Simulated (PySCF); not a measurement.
## Electronic structure of C₄H₉Cl₂NSi₂ in real space

```json
{"atom": "N", "x (Å)": "0.0362", "y (Å)": "-2.9991", "z (Å)": "-0.5937"}
{"atom": "C", "x (Å)": "0.0171", "y (Å)": "-1.8682", "z (Å)": "-0.7742"}
{"atom": "Si", "x (Å)": "-0.0302", "y (Å)": "-0.0221", "z (Å)": "-1.0748"}
{"atom": "C", "x (Å)": "1.2246", "y (Å)": "0.8405", "z (Å)": "0.0448"}
{"atom": "Si", "x (Å)": "3.0346", "y (Å)": "0.2979", "z (Å)": "-0.2222"}
{"atom": "C", "x (Å)": "-1.8484", "y (Å)": "0.5038", "z (Å)": "-0.7502"}
{"atom": "C", "x (Å)": "-2.5272", "y (Å)": "-0.3756", "z (Å)": "0.2638"}
{"atom": "Cl", "x (Å)": "-1.6120", "y (Å)": "-0.4035", "z (Å)": "1.7867"}
{"atom": "Cl", "x (Å)": "-4.1899", "y (Å)": "0.1888", "z (Å)": "0.6071"}
{"atom": "H", "x (Å)": "0.2393", "y (Å)": "0.1512", "z (Å)": "-2.5084"}
{"atom": "H", "x (Å)": "0.9629", "y (Å)": "0.6720", "z (Å)": "1.0896"}
{"atom": "H", "x (Å)": "1.1526", "y (Å)": "1.9166", "z (Å)": "-0.1175"}
{"atom": "H", "x (Å)": "3.1494", "y (Å)": "-1.1397", "z (Å)": "0.0083"}
{"atom": "H", "x (Å)": "3.8844", "y (Å)": "1.0402", "z (Å)": "0.7116"}
{"atom": "H", "x (Å)": "3.4144", "y (Å)": "0.6205", "z (Å)": "-1.5993"}
{"atom": "H", "x (Å)": "-2.4258", "y (Å)": "0.4575", "z (Å)": "-1.6741"}
{"atom": "H", "x (Å)": "-1.8801", "y (Å)": "1.5376", "z (Å)": "-0.4054"}
{"atom": "H", "x (Å)": "-2.6106", "y (Å)": "-1.4121", "z (Å)": "-0.0686"}
```

Geometry: GFN2-xTB.

Method: PBE0/pcSseg-1, SCF density, gas phase, non-relativistic in PySCF.

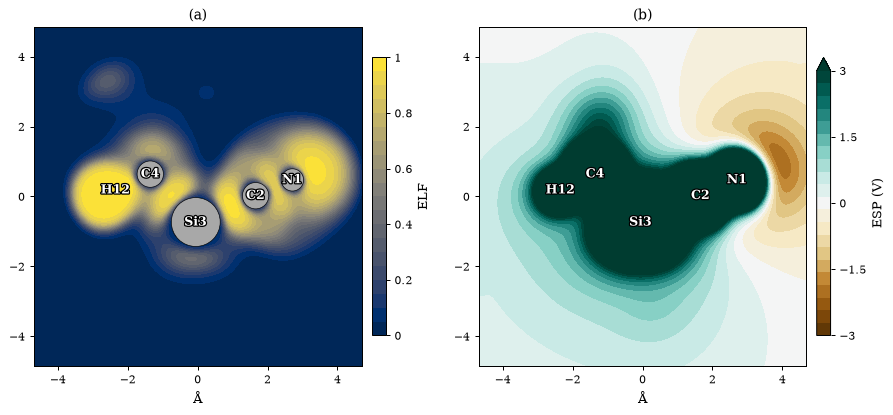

Figure 1. (a) electron localisation function; (b) electrostatic potential on the plane of atoms C2, Si3 and C4. Grey discs cover the atomic cores in the ELF map.

Read the bonding off the picture.

Answer. The plane passes through N, C, Si and H nuclei. C–N (1.15 Å): the ELF peaks at about 0.90 between the atoms; a short, multiple covalent bond. C–Si (1.87 Å): the ELF peaks at about 1 between the atoms (a shared electron pair). C–H (1.09 Å): the ELF climbs to about 1 towards the hydrogen, as it does in any bond to H (a covalent bond by its length). The ELF also peaks beside N1, away from the bonds: lone-pair regions. In this plane, outside the dense part of the molecule, the potential is most negative (−2.1 V) near N1.

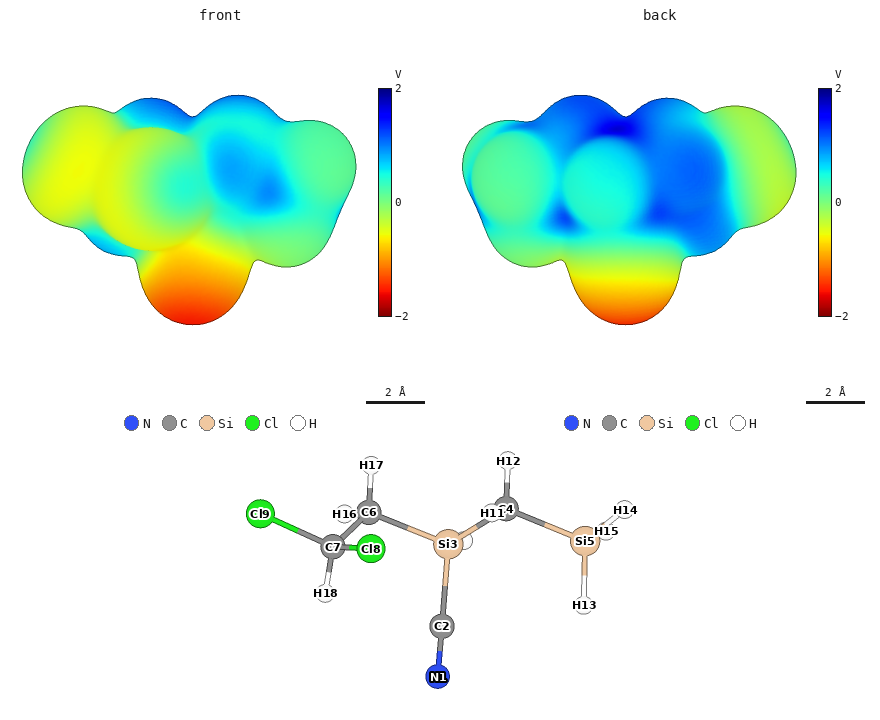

Figure 2. The electrostatic potential painted on the density surface at 0.001 e/bohr³, seen from the front and from behind; red is negative and blue positive. The bare structure is drawn below in the same view.

Which sites attract a positive test charge, and which a negative one?

Answer. A positive charge is drawn to the negative regions and a negative charge to the positive ones. The most negative region (about −1.5 V, or −35 kcal/mol for a unit charge) lies over N1, the most positive (about +1.5 V, or +35 kcal/mol for a unit charge) over Si3. Cl8 shows a σ-hole: about +0.4 V, or +9 kcal/mol for a unit charge at the tip opposite its bond, against about −0.4 V, or −9 kcal/mol for a unit charge on its flanks. Cl9 shows a σ-hole: about +0.3 V at the tip opposite its bond, against about −0.3 V on its flanks. N1 is a likely acceptor of a hydrogen bond.

Run time: the PBE0/pcSseg-1 NMR shielding run behind this (18 atoms in its input) took 1.9 min of wall time on one thread of Arm Neoverse N1, with a peak memory of 1 GiB. The host was shared, so the time is rough.
